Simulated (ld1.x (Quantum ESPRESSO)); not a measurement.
**Run report: Al, pseudopotential generation**

Aluminium (Al, Z = 13), core [Ne], reference valence 3s2 3p1, valence charge 3. Level asked for: PAW potential, LDA (PZ), scalar-relativistic, made with ld1.x (Quantum ESPRESSO) 7.5.

## Input
```
 &input
   title='Al', zed=13., rel=1, dft='PZ', iswitch=3,
   config='[Ne] 3s2 3p1 3d-2',
   nld=3, rlderiv=2.95, eminld=-3.0, emaxld=5.0, deld=0.02
 /
 &inputp
   pseudotype=3, lpaw=.true., tm=.true., lloc=-2, rcloc=1.65,
   nlcc=.true., rcore=1.65,
   which_augfun='GAUSS', rmatch_augfun=1.65,
   file_pseudopw='Al.UPF', file_wfcaegen='ae.wfc', file_wfcncgen='nc.wfc', file_beta='beta', file_chi='chi', file_wfcusgen='us.wfc'
 /
6
3S  1  0   2.00   0.00  1.60  1.70  0.0
3S  1  0   0.00   0.85  1.60  1.70  0.0
3P  2  1   1.00   0.00  2.50  2.70  0.0
3P  2  1   0.00   1.55  2.50  2.70  0.0
3D  3  2  -2.00   0.05  2.00  2.50  0.0
3D  3  2  -2.00   2.10  2.00  2.50  0.0
 &test
   configts(1)='3s2 3p1'
 /
```

Hardware: 1 CPU thread, shared host.

Run as:
```bash
ld1.x < Al.in > Al.out
```

## Output
```
     Program LD1 v.7.5
     --------------------------- All-electron run ----------------------------

     Al
     scalar relativistic calculation

     atomic number is 13.00
     dft =PZ   lsd =0 sic =0 latt =0  beta=0.20 tr2=1.0E-14
     Exchange-correlation= PZ
                           (   1   1   0   0   0   0   0)
     mesh =1135 r(mesh) = 100.48924 a.u. xmin = -7.00 dx = 0.01250
     1 Ry =  13.60569312 eV, c = 137.03599908

     n l     nl                  e(Ry)          e(Ha)          e(eV)
     1 0     1S 1( 2.00)      -110.5641       -55.2820     -1504.3012
     2 0     2S 1( 2.00)        -7.9008        -3.9504      -107.4954
     2 1     2P 1( 6.00)        -5.1237        -2.5619       -69.7115
     3 0     3S 1( 2.00)        -0.5759        -0.2880        -7.8357
     3 1     3P 1( 1.00)        -0.2050        -0.1025        -2.7889

     final scf error:  4.2E-15 reached in  21 iterations

     Etot =    -483.527466 Ry,    -241.763733 Ha,   -6578.726321 eV

     Ekin =     483.888145 Ry,     241.944073 Ha,    6583.633613 eV
     Encl =   -1158.185239 Ry,    -579.092619 Ha,  -15757.912938 eV
     Eh   =     225.717896 Ry,     112.858948 Ha,    3071.048423 eV
     Exc  =     -34.948269 Ry,     -17.474134 Ha,    -475.495419 eV

     normalization and overlap integrals

     s(1S/1S) =  1.000000  <r> =   0.1206  <r2> =    0.0196  r(max) =   0.0789
     s(2S/2S) =  1.000000  <r> =   0.6291  <r2> =    0.4751  r(max) =   0.4954
     s(2P/2P) =  1.000000  <r> =   0.6047  <r2> =    0.4656  r(max) =   0.4264
     s(3S/3S) =  1.000000  <r> =   2.5337  <r2> =    7.5170  r(max) =   2.0597
     s(3P/3P) =  1.000000  <r> =   3.4387  <r2> =   14.2581  r(max) =   2.6447

     ------------------------ End of All-electron run ------------------------

     --------------------- Generating PAW atomic setup --------------------

      Generating local potential from pseudized AE potential:
      Matching radius rcloc =   1.6500
      Enforcing V''(0)=0 (lloc=-2)

      Local pseudo, rcloc= 1.665 Estimated cut-off energy=    11.07 Ry

      Computing core charge for nlcc:

       r > 1.67 : true rho core
       r < 1.67 : rho core = a sin(br)/r    a=   0.41  b=   1.67

      Integrated core pseudo-charge :   0.48
      Wfc-us  3S rcutus= 1.708  Estimated cut-off energy=    14.35 Ry
      Wfc-us  3S rcutus= 1.708  Estimated cut-off energy=    16.33 Ry
      Wfc-us  3P rcutus= 2.678  Estimated cut-off energy=    10.46 Ry
      Wfc-us  3P rcutus= 2.678  Estimated cut-off energy=    18.02 Ry
      Wfc-us  3D rcutus= 2.484  Estimated cut-off energy=    16.99 Ry
      Wfc-us  3D rcutus= 2.484  Estimated cut-off energy=    23.23 Ry

     Required augmentation: GAUSS   radius:    1.650000
     Message from routine us2paw:
     GAUSS augmentation functions are ususally harder than BESSEL; use BESSEL instead unless you have discontinuity in local potential

 %%%%%%%%%%%%%%%%%%%%%%%%%%%%%%%%%%%%%%%%%%%%%%%%%%%%%%%%%%%%%%%%%%%%%%%%%%%%%%
     Error in routine new_paw_hamiltonian (1):
     negative rho
 %%%%%%%%%%%%%%%%%%%%%%%%%%%%%%%%%%%%%%%%%%%%%%%%%%%%%%%%%%%%%%%%%%%%%%%%%%%%%%

     stopping ...
```

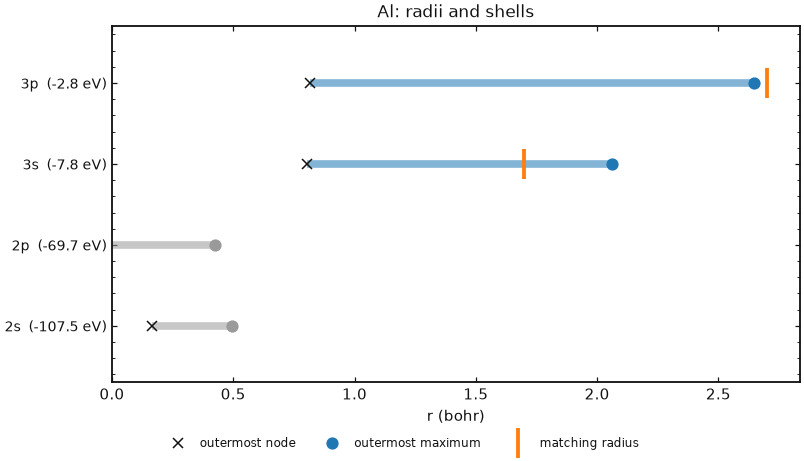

*Outer shells of the all-electron reference atom: each bar runs from the outermost node (or the nucleus) to the outermost maximum of u(r); the tick is the radius chosen for the pseudo-wave. Shells without a tick have no pseudo-wave of their own. Levels, nodes and maxima are from ld1.x, scalar-relativistic.*

- Radii against the shells: 3s: 1.70 bohr, between node and maximum; 3p: 2.70 bohr, outside the maximum.

## What the run reported

- outcome: ended with an error

## What went wrong

The generator stopped with the message “new_paw_hamiltonian: negative rho”. In words: the spherical valence density built from the smooth waves and the augmentation charge turned negative at some radius.

Time and hardware: the run behind this lasted 0.15 s of wall time on one thread (processor not recorded).
